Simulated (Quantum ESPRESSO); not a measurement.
# BAs, zinc blende or diamond type, strained in the (001) plane, stepped through biaxial strain in the plane, part 5 of 6

Aim: how the results for BAs, zinc blende or diamond type, strained in the (001) plane change with biaxial strain in the plane.

Quantum ESPRESSO 7.5; plane-wave DFT, PBE, GBRV ultrasoft pseudopotentials.

So far. Step 6 (Relaxing cell and ions, -3 %):  The last row is no step: it is a fresh SCF in the final cell with a new plane-wave basis, -0 meV from the row before.

## 9. Relaxing cell and ions, 3 %

Contents of m7.relax.in:

```
&control
  prefix = 'm7.relax'
  outdir = './out'
  pseudo_dir = './pseudo'
  nstep = 40
  forc_conv_thr = 0.001
  calculation = 'vc-relax'
/
&system
  ibrav = 0
  nat = 4
  ntyp = 2
  ecutwfc = 50
  ecutrho = 250
  occupations = 'fixed'
/
&electrons
  conv_thr = 1e-10
  mixing_beta = 0.6
  electron_maxstep = 120
/
&ions
/
&cell
  cell_dofree = 'z'
  press_conv_thr = 0.3
/
ATOMIC_SPECIES
  B   10.8100  b_pbe_v1.4.uspp.F.UPF
  As  74.9216  as_pbe_v1.uspp.F.UPF
CELL_PARAMETERS angstrom
  3.50974970867000 0.00000000000000 0.00000000000000
  0.00000000000000 3.50974970867000 0.00000000000000
  0.00000000000000 0.00000000000000 4.81829167200000
ATOMIC_POSITIONS crystal
  B   0.000000000000 0.000000000000 0.000000000000
  As  0.500000000000 0.000000000000 0.250000321600
  B   0.500000000000 0.500000000000 0.500000000000
  As  0.000000000000 0.500000000000 0.749999678400
K_POINTS automatic
  8 8 6 0 0 0
```

Run with:

```console
> OMP_NUM_THREADS=1 mpirun -n 4 pw.x -nk 4 -in m7.relax.in > m7.relax.out
```

Log:

```text
[banner, memory and clock lines left out]
Program PWSCF v.7.5 starts
[...]
Message from routine setup:
[...]
number of electrons       =        16.00
     number of Kohn-Sham states=            8
     kinetic-energy cutoff     =      50.0000  Ry
     charge density cutoff     =     250.0000  Ry
[...]
number of k points=    60
[...]
Dense  grid:    26801 G-vectors     FFT dimensions: (  36,  36,  45)
[...]
Starting wfcs are   16 randomized atomic wfcs
[...]
estimated scf accuracy    <       0.22462714 Ry
[...]
estimated scf accuracy    <       0.01771523 Ry
[...]
estimated scf accuracy    <       0.00313967 Ry
[...]
estimated scf accuracy    <       0.00157113 Ry
[...]
estimated scf accuracy    <       0.00161722 Ry
[...]
estimated scf accuracy    <       0.00025439 Ry
[...]
estimated scf accuracy    <       0.00001975 Ry
[...]
estimated scf accuracy    <       0.00003398 Ry
[...]
estimated scf accuracy    <       0.00001607 Ry
[...]
estimated scf accuracy    <       0.00001012 Ry
[...]
estimated scf accuracy    <       0.00000224 Ry
[...]
estimated scf accuracy    <       0.00000006 Ry
[...]
estimated scf accuracy    <       0.00000002 Ry
[...]
estimated scf accuracy    <       0.00000008 Ry
[...]
estimated scf accuracy    <       0.00000012 Ry
[...]
estimated scf accuracy    <          4.4E-09 Ry
[...]
estimated scf accuracy    <          2.2E-10 Ry
[...]
estimated scf accuracy    <          4.8E-10 Ry
[...]
highest occupied level (ev):     7.7147
!    total energy              =     -93.32760161 Ry
     estimated scf accuracy    <          8.1E-11 Ry
[...]
one-electron contribution =      11.75468624 Ry
     hartree contribution      =       2.65450233 Ry
     xc contribution           =     -68.98182916 Ry
     ewald contribution        =     -38.75496102 Ry
     convergence has been achieved in  19 iterations
[...]
Total force =     0.000001     Total SCF correction =     0.000000
[...]
estimated scf accuracy    <       0.00001215 Ry
[...]
estimated scf accuracy    <       0.00000061 Ry
[...]
estimated scf accuracy    <       0.00000013 Ry
[...]
estimated scf accuracy    <       0.00000007 Ry
[...]
estimated scf accuracy    <       0.00000002 Ry
[...]
estimated scf accuracy    <       0.00000003 Ry
[...]
estimated scf accuracy    <          2.2E-09 Ry
[...]
highest occupied level (ev):     7.8181
!    total energy              =     -93.32800785 Ry
     estimated scf accuracy    <          6.2E-11 Ry
[...]
one-electron contribution =      11.85535289 Ry
     hartree contribution      =       2.64232329 Ry
     xc contribution           =     -68.99628631 Ry
     ewald contribution        =     -38.82939772 Ry
     convergence has been achieved in   8 iterations
[...]
Total force =     0.000001     Total SCF correction =     0.000000
[...]
estimated scf accuracy    <       0.00001452 Ry
[...]
estimated scf accuracy    <       0.00000072 Ry
[...]
estimated scf accuracy    <       0.00000016 Ry
[...]
estimated scf accuracy    <       0.00000009 Ry
[...]
estimated scf accuracy    <       0.00000004 Ry
[...]
estimated scf accuracy    <       0.00000005 Ry
[...]
estimated scf accuracy    <          8.7E-09 Ry
[...]
estimated scf accuracy    <          5.3E-10 Ry
[...]
estimated scf accuracy    <          4.5E-09 Ry
[...]
estimated scf accuracy    <          1.8E-09 Ry
[...]
estimated scf accuracy    <          2.0E-11 Ry
[...]
estimated scf accuracy    <          7.2E-12 Ry
[...]
highest occupied level (ev):     7.9327
!    total energy              =     -93.32823369 Ry
     estimated scf accuracy    <          2.4E-13 Ry
[...]
one-electron contribution =      11.96777276 Ry
     hartree contribution      =       2.62858561 Ry
     xc contribution           =     -69.01227455 Ry
     ewald contribution        =     -38.91231752 Ry
     convergence has been achieved in  13 iterations
[...]
Total force =     0.000001     Total SCF correction =     0.000000
[...]
estimated scf accuracy    <       0.00000326 Ry
[...]
estimated scf accuracy    <       0.00000019 Ry
[...]
estimated scf accuracy    <       0.00000003 Ry
[...]
estimated scf accuracy    <       0.00000002 Ry
[...]
estimated scf accuracy    <          5.3E-09 Ry
[...]
estimated scf accuracy    <          5.7E-10 Ry
[...]
estimated scf accuracy    <          1.2E-10 Ry
[...]
estimated scf accuracy    <          1.9E-10 Ry
[...]
estimated scf accuracy    <          7.8E-10 Ry
[...]
estimated scf accuracy    <          2.8E-09 Ry
[...]
estimated scf accuracy    <          1.7E-10 Ry
[...]
estimated scf accuracy    <          2.9E-12 Ry
[...]
estimated scf accuracy    <          3.6E-12 Ry
[...]
highest occupied level (ev):     7.9867
!    total energy              =     -93.32825895 Ry
     estimated scf accuracy    <          4.6E-13 Ry
[...]
one-electron contribution =      12.02095908 Ry
     hartree contribution      =       2.62204002 Ry
     xc contribution           =     -69.01977988 Ry
     ewald contribution        =     -38.95147816 Ry
     convergence has been achieved in  14 iterations
[...]
Total force =     0.000000     Total SCF correction =     0.000000
[...]
number of electrons       =        16.00
     number of Kohn-Sham states=            8
     kinetic-energy cutoff     =      50.0000  Ry
     charge density cutoff     =     250.0000  Ry
[...]
number of k points=    60
[...]
Dense  grid:    26385 G-vectors     FFT dimensions: (  36,  36,  45)
[...]
Starting wfcs are   16 randomized atomic wfcs
[...]
estimated scf accuracy    <       0.25198966 Ry
[...]
estimated scf accuracy    <       0.02847711 Ry
[...]
estimated scf accuracy    <       0.00302846 Ry
[...]
estimated scf accuracy    <       0.00157572 Ry
[...]
estimated scf accuracy    <       0.00006846 Ry
[...]
estimated scf accuracy    <       0.00007828 Ry
[...]
estimated scf accuracy    <       0.00000114 Ry
[...]
estimated scf accuracy    <       0.00000005 Ry
[...]
estimated scf accuracy    <          5.2E-09 Ry
[...]
estimated scf accuracy    <          3.3E-10 Ry
[...]
estimated scf accuracy    <          1.7E-09 Ry
[...]
estimated scf accuracy    <          1.2E-10 Ry
[...]
estimated scf accuracy    <          6.7E-12 Ry
[...]
estimated scf accuracy    <          1.3E-11 Ry
[...]
highest occupied level (ev):     7.9867
!    total energy              =     -93.32823562 Ry
     estimated scf accuracy    <          8.5E-13 Ry
[...]
one-electron contribution =      12.02109678 Ry
     hartree contribution      =       2.62204130 Ry
     xc contribution           =     -69.01989553 Ry
     ewald contribution        =     -38.95147816 Ry
     convergence has been achieved in  15 iterations
[...]
Total force =     0.000000     Total SCF correction =     0.000000
[...]
```

Elapsed: 53 s, on 4 MPI ranks of Intel Xeon Platinum 8259CL at 2.50GHz (Skylake/Cascade Lake), shared host; peak memory 0.37 GiB; 3.5 min of CPU time.

The steps of the relaxation:

```csv
step,energy less that of the first step (eV),largest force (eV/Å),volume (Å³)
1,0.0000,0.0000,59.35
2,-0.0055,0.0000,59.02
3,-0.0086,0.0000,58.66
4,-0.0089,0.0000,58.49
5,-0.0086,0.0000,58.49
```

```csv
"conventional cell, symmetrised",before,after,change
a (Å),3.510,3.510,+0.0 %
b (Å),3.510,3.510,+0.0 %
c (Å),4.818,4.748,-1.5 %
volume (Å³/atom),14.84,14.62,-1.5 %
```

The relaxed structure:

```xyz
4
Lattice="3.5097 0.0000 0.0000 0.0000 3.5097 0.0000 0.0000 0.0000 4.7478" Properties=species:S:1:pos:R:3 pbc="T T T"
B     0.0000    0.0000    0.0000
As    1.7549    0.0000    1.1870
B     1.7549    1.7549    2.3739
As    0.0000    1.7549    3.5609
```

 The last row is no step: it is a fresh SCF in the final cell with a new plane-wave basis, +0 meV from the row before.

Read from the output:

```
free energy                    : -1269.7953 eV
valence top, on the run's zero : 7.987 eV
```

## 10. SCF with pw.x, 3 %

Contents of m7.scf.in:

```
&control
  prefix = 'm7.scf'
  outdir = './out'
  pseudo_dir = './pseudo'
  calculation = 'scf'
  tprnfor = .true.
/
&system
  ibrav = 0
  nat = 4
  ntyp = 2
  ecutwfc = 40
  ecutrho = 200
  occupations = 'fixed'
  nbnd = 12
/
&electrons
  conv_thr = 1e-09
  mixing_beta = 0.6
  electron_maxstep = 120
/
ATOMIC_SPECIES
  B   10.8100  b_pbe_v1.4.uspp.F.UPF
  As  74.9216  as_pbe_v1.uspp.F.UPF
CELL_PARAMETERS angstrom
  3.50974970900000 0.00000000000000 0.00000000000000
  0.00000000000000 3.50974970900000 0.00000000000000
  0.00000000000000 0.00000000000000 4.74784571900000
ATOMIC_POSITIONS crystal
  B   0.000000000000 0.000000000000 0.000000000000
  As  0.500000000000 0.000000000000 0.250000678500
  B   0.500000000000 0.500000000000 0.500000000000
  As  0.000000000000 0.500000000000 0.749999321500
K_POINTS automatic
  8 8 6 0 0 0
```

Run with:

```console
> OMP_NUM_THREADS=1 mpirun -n 4 pw.x -nk 4 -in m7.scf.in > m7.scf.out
```

Log:

```text
[banner, memory and clock lines left out]
Program PWSCF v.7.5 starts
[...]
Message from routine setup:
[...]
number of electrons       =        16.00
     number of Kohn-Sham states=           12
     kinetic-energy cutoff     =      40.0000  Ry
     charge density cutoff     =     200.0000  Ry
[...]
number of k points=    60
[...]
Dense  grid:    18745 G-vectors     FFT dimensions: (  30,  30,  45)
[...]
Starting wfcs are   16 randomized atomic wfcs
[...]
estimated scf accuracy    <       0.23960883 Ry
[...]
estimated scf accuracy    <       0.03055454 Ry
[...]
estimated scf accuracy    <       0.00199588 Ry
[...]
estimated scf accuracy    <       0.00042091 Ry
[...]
estimated scf accuracy    <       0.00001488 Ry
[...]
estimated scf accuracy    <       0.00000321 Ry
[...]
estimated scf accuracy    <       0.00000017 Ry
[...]
estimated scf accuracy    <          7.9E-09 Ry
[...]
highest occupied, lowest unoccupied level (ev):     7.9873    8.6263
!    total energy              =     -93.32795115 Ry
     estimated scf accuracy    <          3.5E-10 Ry
[...]
one-electron contribution =      12.02343515 Ry
     hartree contribution      =       2.62205061 Ry
     xc contribution           =     -69.02195873 Ry
     ewald contribution        =     -38.95147817 Ry
     convergence has been achieved in   9 iterations
[...]
Total force =     0.000001     Total SCF correction =     0.000002
[...]
```

It took 8.1 s on 4 MPI ranks; peak memory 0.31 GiB.

This step gave:

- free energy: -1269.7915 eV
- conduction bottom, on the run's zero: 8.626 eV
- gap by band count: 0.6390 eV

## 11. Complex bands with pwcond.x, 3 %

Contents of m7.cbs.in:

```
&inputcond
  outdir = './out'
  prefixl = 'm7.scf'
  band_file = 'm7.cbs'
  ikind = 0
  ewind = 4.0
  epsproj = 1e-05
  nz1 = 7
  energy0 = 3.5
  denergy = -0.1
/
3
  0.00000000 0.00000000 1.00000000
  0.50000000 0.00000000 1.00000000
  0.50000000 0.50000000 1.00000000
46
```

Run with:

```console
> OMP_NUM_THREADS=1 mpirun -n 4 pwcond.x -in m7.cbs.in > m7.cbs.out
```

Log:

```text
[banner, memory and clock lines left out]
Program PWCOND v.7.5 starts
[citation notice left out]

[...]
./out/m7.scf.save/

     IMPORTANT: XC functional enforced from input :
     Exchange-correlation= PBE
                           (   1   4   3   4   0   0   0)
     Any further DFT definition will be discarded
     Please, verify this is what you really want

     Reading collected, re-writing distributed wavefunctions

===== INPUT FILE containing the left lead =====

     GEOMETRY:

     lattice parameter (alat)  =       6.6325  a.u.
[...]
-0.1113812  -0.0000000   3.4000000
  -0.1113812  -0.0000000   3.4000000
  -0.4128345   0.0000000   3.4000000
[... further energies and points left out ...]
---  E-Ef =   -0.9000000  k =    0.5000000   0.5000000
---  ie =         45  ik =          3
 Nchannels of the left tip =            0
 Right moving states:
   k1(2pi/a)   k2(2pi/a)   E-Ef (eV)
 Left moving states:
   k1(2pi/a)   k2(2pi/a)   E-Ef (eV)

---  E-Ef =   -1.0000000  k =    0.5000000   0.5000000
---  ie =         46  ik =          3
 Nchannels of the left tip =            0
 Right moving states:
   k1(2pi/a)   k2(2pi/a)   E-Ef (eV)
 Left moving states:
   k1(2pi/a)   k2(2pi/a)   E-Ef (eV)

[...]
```

It took 1.9 min on 4 MPI ranks; peak memory 0.28 GiB.

K across = (0, 0) in the cell's reciprocal vectors; values within 0.0025 1/Å of each other count once, columns are sorted by size at each energy, a dash where no further value was kept. Table of Im kz of the slowest decaying states by energy, zero at the highest filled level of the SCF mesh:

```csv
energy (eV),decay 1 (Å⁻¹),decay 2 (Å⁻¹),decay 3 (Å⁻¹)
-1.000,0.657,1.64,1.89
-0.500,0.548,1.60,1.85
0.000,0.013,0.153,0.411
0.500,0.15,0.185,0.208
1.000,0.196,0.229,1.49
1.500,0.219,0.229,1.45
2.000,0.21,0.229,1.41
2.500,0.166,0.232,1.37
3.000,0.057,0.107,0.262
3.500,0.058,0.323,1.29
```

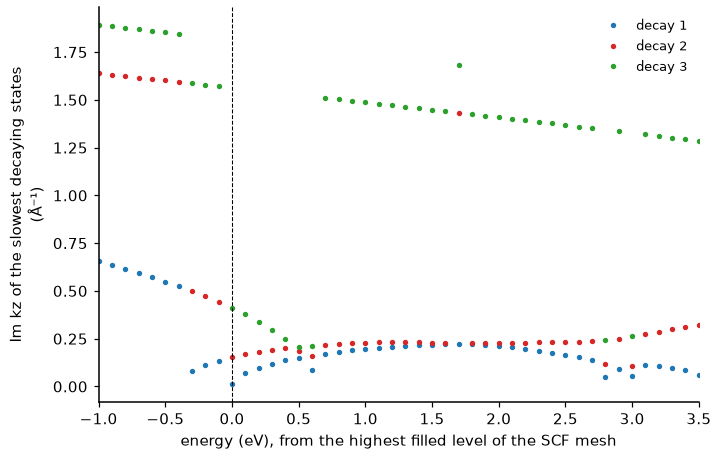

Im kz of the slowest decaying states, plotted against energy.

[end of part 5 of 6]

[Logs are printed without paths, hosts, clocks, repeated set-up lines and the standing remarks that a program may print on its own settings, such as how far it seeks lower states.]

[Hosts, paths, dates, database ids (printed as entryN), source tags and the programs' standing remarks are cut or masked in the printed files.]

[Maps of the electrostatic potential energy from the unnamed code leave out the sawtooth potential of an applied field or a dipole correction, so their vacuum need not be flat; planar profiles and work functions include it.]
